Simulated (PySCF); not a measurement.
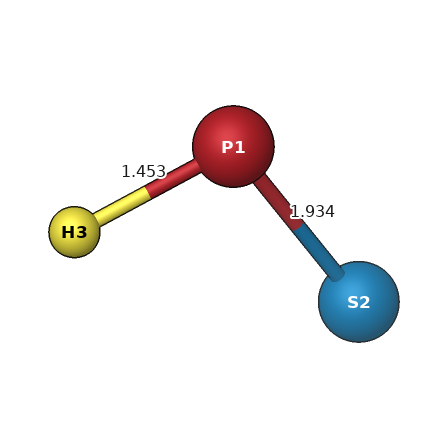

The numbers beside the sticks are distances in Å. Sticks don't show bond order. The geometry was computed by an optimisation with PBE0-D3(BJ)/def2-SVP. No frequency run is at hand to confirm it as a minimum.

> Which of the marked bonds are single, double, triple or aromatic?

P1–S2 double; P1–H3 single.

> Give the structure as SMILES.

P=S

Cost: the PBE0-D3(BJ)/def2-SVP geometry optimisation behind this (3 atoms in its input) took 1.7 s (wall time) on one thread of Arm Neoverse V2, with a peak memory of 0.23 GiB. The host was shared with other jobs, which can slow a run.
